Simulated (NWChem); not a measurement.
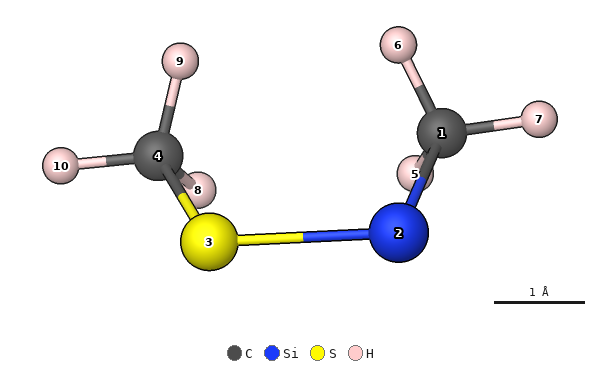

The structure (ball-and-stick view, seen at a tilt; atoms are numbered from 1 in the order of the input).

## C2H6SSi: GW calculation (part 1 of 4)

The run: GW calculation of C2H6SSi, SMILES C[Si]SC. Method and program: G0W0 (B97-D)/6-31G, RKS, dispersion own D2 (NWChem 7.3.0).

The geometry comes from this level: PBE0-D4/def2-TZVP.

### Input file
```
echo
start work
title "C2H6SSi B97-D"
memory 2200 mb
geometry units angstrom noautoz
   C    -0.474500    1.498000    0.212000
   Si   -1.532200    0.664600   -1.131800
   S    -0.684600   -1.277500   -1.197000
   C     0.678400   -1.448200   -0.013100
   H    -0.563800    0.976000    1.171000
   H     0.587400    1.503400   -0.056300
   H    -0.795200    2.531900    0.356400
   H     0.331700   -1.277900    1.005200
   H     1.483700   -0.753100   -0.246400
   H     1.052300   -2.468400   -0.097000
end
basis spherical bse
   * library 6-31G
end
basis "ri basis" spherical bse
   * library cc-pVTZ-RIFIT
end
dft
   xc becke97-d
   grid fine
   convergence energy 1e-07 lshift 0.3
   direct
   vectors input hcore
end
gw
   method analytic
   states alpha occ 5 vir 1
end
task dft gw
```

Machine: 1 thread of Intel Xeon (Sapphire Rapids), 16 GiB of memory available, shared host.

Command:
```bash
nwchem work.nw > work.out
```

### What the program printed
```
============================== echo of input deck ==============================
echo
start work
title "C2H6SSi B97-D"
memory 2200 mb
geometry units angstrom noautoz
   C    -0.474500    1.498000    0.212000
   Si   -1.532200    0.664600   -1.131800
   S    -0.684600   -1.277500   -1.197000
   C     0.678400   -1.448200   -0.013100
   H    -0.563800    0.976000    1.171000
   H     0.587400    1.503400   -0.056300
   H    -0.795200    2.531900    0.356400
   H     0.331700   -1.277900    1.005200
   H     1.483700   -0.753100   -0.246400
   H     1.052300   -2.468400   -0.097000
end
basis spherical bse
   * library 6-31G
end
basis "ri basis" spherical bse
   * library cc-pVTZ-RIFIT
end
dft
   xc becke97-d
   grid fine
   convergence energy 1e-07 lshift 0.3
   direct
   vectors input hcore
end
gw
   method analytic
   states alpha occ 5 vir 1
end
task dft gw
================================================================================

             Northwest Computational Chemistry Package (NWChem) 7.3.0
             --------------------------------------------------------

           Job information
           ---------------

    nwchem branch   = 7.3.0
    use scalapack   = T
    input           = work.nw
    prefix          = work.
    data base       = ./work.db
    status          = startup
    nproc           =        1

           Memory information
           ------------------

    heap     =     72089596 doubles =      550.0 Mbytes
    stack    =     72089601 doubles =      550.0 Mbytes
    global   =    144179200 doubles =     1100.0 Mbytes (distinct from heap & stack)
    total    =    288358397 doubles =     2200.0 Mbytes
    verify   = yes
    hardfail = no

           Directory information
           ---------------------

  0 permanent = .
  0 scratch   = .

                                NWChem Input Module
                                -------------------

                                   C2H6SSi B97-D
                                   -------------

 Scaling coordinates for geometry "geometry" by  1.889725989
 (inverse scale =  0.529177249)

 C1  symmetry detected

                             Geometry "geometry" -> ""
                             -------------------------

 Output coordinates in angstroms (scale by  1.889725989 to convert to a.u.)

  No.       Tag          Charge          X              Y              Z
 ---- ---------------- ---------- -------------- -------------- --------------
    1 C                    6.0000     1.11655885    -1.57014128    -0.00030800
    2 Si                  14.0000    -0.73766119    -1.14475836     0.00052979
    3 S                   16.0000    -0.68809212     0.97466875    -0.00039705
    4 C                    6.0000     1.01412841     1.59994547     0.00059783
    5 H                    1.0000     1.61760690    -1.16913701    -0.88816267
    6 H                    1.0000     1.62621340    -1.15369828     0.87517651
    7 H                    1.0000     1.25444766    -2.65345518     0.00786124
    8 H                    1.0000     1.55271842     1.26093298    -0.88321731
    9 H                    1.0000     1.54389604     1.28023658     0.89683076
   10 H                    1.0000     0.95772458     2.68821277    -0.01129175

      Atomic Mass
      -----------

      C                 12.000000
      Si                27.976930
      S                 31.972070
      H                  1.007825

 Effective nuclear repulsion energy (a.u.)     202.3354983182

            Nuclear Dipole moment (a.u.)
            ----------------------------
        X                 Y               Z
 ---------------- ---------------- ----------------
    -0.0000000000     0.0000000000     0.0000000000

            XYZ format geometry
            -------------------
    10
 geometry
 C                     1.11655885    -1.57014128    -0.00030800
 Si                   -0.73766119    -1.14475836     0.00052979
 S                    -0.68809212     0.97466875    -0.00039705
 C                     1.01412841     1.59994547     0.00059783
 H                     1.61760690    -1.16913701    -0.88816267
 H                     1.62621340    -1.15369828     0.87517651
 H                     1.25444766    -2.65345518     0.00786124
 H                     1.55271842     1.26093298    -0.88321731
 H                     1.54389604     1.28023658     0.89683076
 H                     0.95772458     2.68821277    -0.01129175

 ==============================================================================
                                internuclear distances
 ------------------------------------------------------------------------------
       center one      |      center two      | atomic units |  angstroms
 ------------------------------------------------------------------------------
    2 Si               |   1 C                |     3.59499  |     1.90239
    3 S                |   2 Si               |     4.00623  |     2.12001
    4 C                |   3 S                |     3.42688  |     1.81343
    5 H                |   1 C                |     2.07021  |     1.09551
    6 H                |   1 C                |     2.06979  |     1.09528
    7 H                |   1 C                |     2.06374  |     1.09208
    8 H                |   4 C                |     2.05810  |     1.08910
    9 H                |   4 C                |     2.05807  |     1.08908
   10 H                |   4 C                |     2.05941  |     1.08979
 ------------------------------------------------------------------------------
                         number of included internuclear distances:          9
 ==============================================================================

 ==============================================================================
                                 internuclear angles
 ------------------------------------------------------------------------------
        center 1       |       center 2       |       center 3       |  degrees
 ------------------------------------------------------------------------------
    2 Si               |   1 C                |   5 H                |   111.36
    2 Si               |   1 C                |   6 H                |   111.60
    2 Si               |   1 C                |   7 H                |   110.17
    5 H                |   1 C                |   6 H                |   107.21
    5 H                |   1 C                |   7 H                |   108.14
    6 H                |   1 C                |   7 H                |   108.21
    1 C                |   2 Si               |   3 S                |   101.58
    2 Si               |   3 S                |   4 C                |   111.51
    3 S                |   4 C                |   8 H                |   110.88
    3 S                |   4 C                |   9 H                |   110.84
    3 S                |   4 C                |  10 H                |   107.20
    8 H                |   4 C                |   9 H                |   109.63
    8 H                |   4 C                |  10 H                |   109.12
    9 H                |   4 C                |  10 H                |   109.11
 ------------------------------------------------------------------------------
                            number of included internuclear angles:         14
 ==============================================================================

 Summary of "ao basis" -> "" (spherical)
 ------------------------------------------------------------------------------
       Tag                 Description            Shells   Functions and Types
 ---------------- ------------------------------  ------  ---------------------
 *                           6-31G                    on all atoms

 Summary of "ri basis" -> "" (spherical)
 ------------------------------------------------------------------------------
       Tag                 Description            Shells   Functions and Types
 ---------------- ------------------------------  ------  ---------------------
 *                       cc-pVTZ-RIFIT                on all atoms

                                 NWChem GW Module
                                 ----------------

                                   C2H6SSi B97-D

                                 NWChem DFT Module
                                 -----------------

                                   C2H6SSi B97-D

                      Basis "ao basis" -> "ao basis" (spherical)
                      -----
  [basis functions not shown]

 Summary of "ao basis" -> "ao basis" (spherical)
 ------------------------------------------------------------------------------
       Tag                 Description            Shells   Functions and Types
 ---------------- ------------------------------  ------  ---------------------
 C                           6-31G                   5        9   3s2p
 Si                          6-31G                   7       13   4s3p
 S                           6-31G                   7       13   4s3p
 H                           6-31G                   2        2   2s

 Summary of "ao basis" -> "ao basis" (spherical)
 ------------------------------------------------------------------------------
       Tag                 Description            Shells   Functions and Types
 ---------------- ------------------------------  ------  ---------------------
 C                           6-31G                   5        9   3s2p
 Si                          6-31G                   7       13   4s3p
 S                           6-31G                   7       13   4s3p
 H                           6-31G                   2        2   2s

  Caching 1-el integrals

            General Information
            -------------------
          SCF calculation type: DFT
          Wavefunction type:  closed shell.
          No. of atoms     :    10
          No. of electrons :    48
           Alpha electrons :    24
            Beta electrons :    24
          Charge           :     0
          Spin multiplicity:     1
          Use of symmetry is: off; symmetry adaption is: off
          Maximum number of iterations:  50
          This is a Direct SCF calculation.
          AO basis - number of functions:    56
                     number of shells:    36
          Convergence on energy requested:  1.00D-07
          Convergence on density requested:  1.00D-05
          Convergence on gradient requested:  5.00D-04

              XC Information
              --------------
                   Becke 97-D Method XC Functional
                  Becke 1997-D Exchange Functional  1.000
                Becke 1997-D Correlation Potential  1.000

             Grid Information
             ----------------
          Grid used for XC integration:  fine
          Radial quadrature: Mura-Knowles
          Angular quadrature: Lebedev.
          Tag              B.-S. Rad. Rad. Pts. Rad. Cut. Ang. Pts.
          ---              ---------- --------- --------- ---------
          C                   0.70       70          11.0       590
          Si                  1.10      123          11.0       770
          S                   1.00      123          11.0       770
          H                   0.35       60          12.0       590
          Grid pruning is: on
          Number of quadrature shells:   746
          Spatial weights used:  Erf1

          Convergence Information
          -----------------------
          Convergence aids based upon iterative change in
          total energy or number of iterations.
          Levelshifting, if invoked, occurs when the
          HOMO/LUMO gap drops below (HL_TOL):  1.00D-02
          DIIS, if invoked, will attempt to extrapolate
          using up to (NFOCK): 10 stored Fock matrices.

                    Damping( 0%)  Levelshifting(0.3)       DIIS
                  --------------- ------------------- ---------------
          dE  on:    start            ASAP                start
          dE off:    2 iters         50 iters            50 iters

      Screening Tolerance Information
      -------------------------------
          Density screening/tol_rho:  1.00D-10
          AO Gaussian exp screening on grid/accAOfunc:  16
          CD Gaussian exp screening on grid/accCDfunc:  20
          XC Gaussian exp screening on grid/accXCfunc:  20
          Schwarz screening/accCoul:  1.00D-08

      Dispersion Parameters
      ---------------------

          s6 scale factor :        1.250000000000
              vdW contrib :       -0.009431901404

      Non-variational initial energy
      ------------------------------

 Total energy =     202.335498
 1-e energy   =       0.000000
 2-e energy   =       0.000000
 HOMO         =     -13.868040
 LUMO         =     -13.652691

   Time after variat. SCF:      0.0
   Time prior to 1st pass:      0.0

 Grid_pts file          = ./work.gridpts.0
 Record size in doubles =  12289        No. of grid_pts per rec  =   3070
 Max. records in memory =    207        Max. recs in file   = *********

 Grid integrated density:      47.999992822382
 Requested integration accuracy:   0.10E-06

           Memory utilization after 1st SCF pass:
           Heap Space remaining (MW):       35.99            35987572
          Stack Space remaining (MW):       72.09            72089036
```

Time and hardware: the NWChem run behind this (10 atoms in its input) needed 22 s on one thread of Intel Xeon Platinum 8488C (Sapphire Rapids). The machine was shared with other jobs.
